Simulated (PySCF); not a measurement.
C3H3F3O2 (CF3COOCH3)

The calculation's input:

```
{"job": {"xc": "B3LYP", "basis": "def2-SVPD", "nstates": 6, "ntriplets": 0, "solvent": "cyclohexane", "kind": "uv"}, "charge": 0, "multiplicity": 1}
C     -1.876471    -0.020665    -0.240155
O     -0.486211     0.120526    -0.537994
C      0.349695    -0.104459     0.450704
O      0.085819    -0.413710     1.573046
C      1.808053     0.096789    -0.062074
F      2.699073    -0.124784     0.899571
F      2.083754    -0.735153    -1.073077
F      1.993757     1.343668    -0.510654
H     -2.402872     0.200715    -1.164073
H     -2.086116    -1.038470     0.091807
H     -2.163057     0.678213     0.546934
```

Command:

```sh
OMP_NUM_THREADS=1 python ens_run.py task.json out
```

Geometry: GFN2-xTB.

The calculation used PySCF, B3LYP/def2-SVPD, SCF density, in a cyclohexane solvent model.

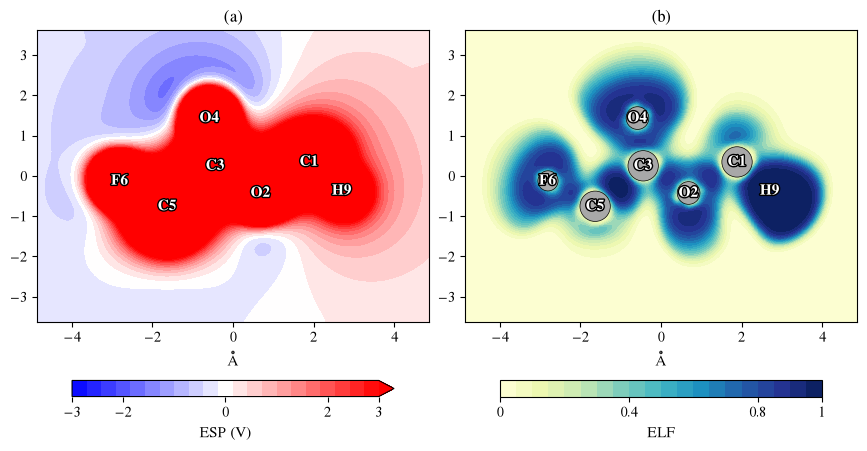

Figure 1. (a) molecular electrostatic potential; (b) ELF on the plane of atoms C3, C5 and F6. Grey discs cover the atomic cores in the ELF map.

> Read the bonding off the picture.

The section cuts through C, O, F and H sites.
C–O (1.19 Å): the ELF peaks at about 0.85 between the atoms (a short, multiple covalent bond).
C–F (1.33 Å): the ELF peaks at about 0.85 between the atoms (a polar covalent bond).
C–C (1.56 Å): the ELF peaks at about 1 between the atoms, as expected for a covalent bond.
C–H (1.09 Å): the ELF climbs to about 1 towards the hydrogen, as it does in any bond to H; a covalent bond by its length.
C–O (1.31 Å): the ELF peaks at about 0.90 between the atoms (a polar covalent bond).
The ELF also peaks beside O2, F6 and O4, away from the bonds: lone-pair regions.
In this plane, outside the dense part of the molecule, the potential is most negative (−1.6 V) near O4.

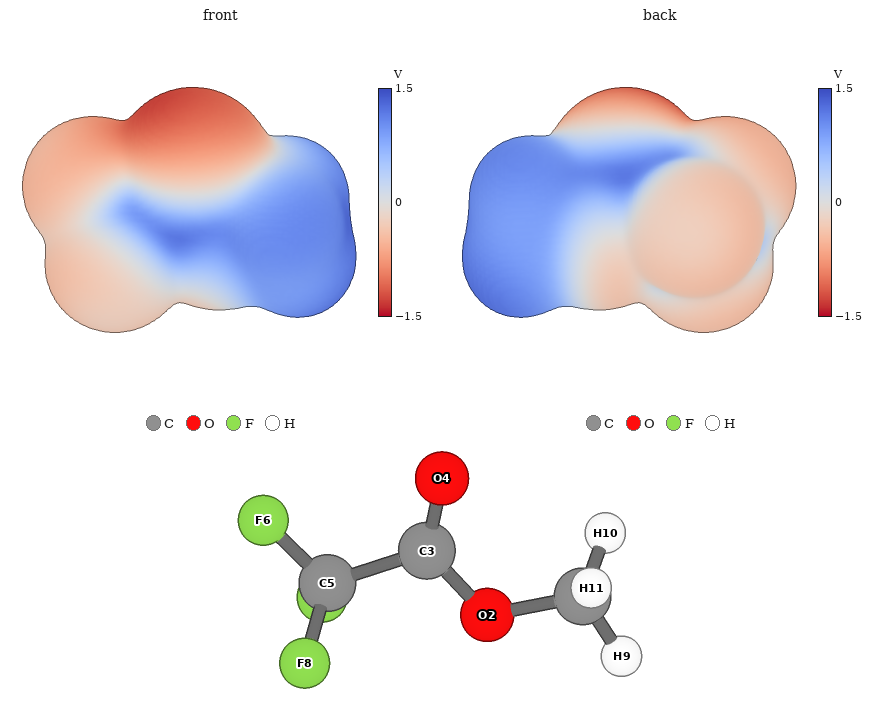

Figure 2. The electrostatic potential painted on the density surface at 0.001 e/bohr³, seen from the front and from behind; the colour scale runs from red (negative) to blue (positive). The bare structure is drawn below in the same view.

> Which sites attract a positive test charge, and which a negative one?

A positive charge is drawn to the negative regions and a negative charge to the positive ones. The most negative region (about −1.3 V) lies over O4, the most positive (about +1.2 V) over C1 and H9. O4 is a likely acceptor of a hydrogen bond.

> What dipole moment does the calculation give?

Its dipole moment is 3.51 D.

The TDDFT B3LYP/def2-SVPD run behind this (11 atoms in its input) took 32 s (wall time) on one thread of Arm Neoverse V2, with a peak memory of 0.87 GiB. The host was shared, so the time is rough.
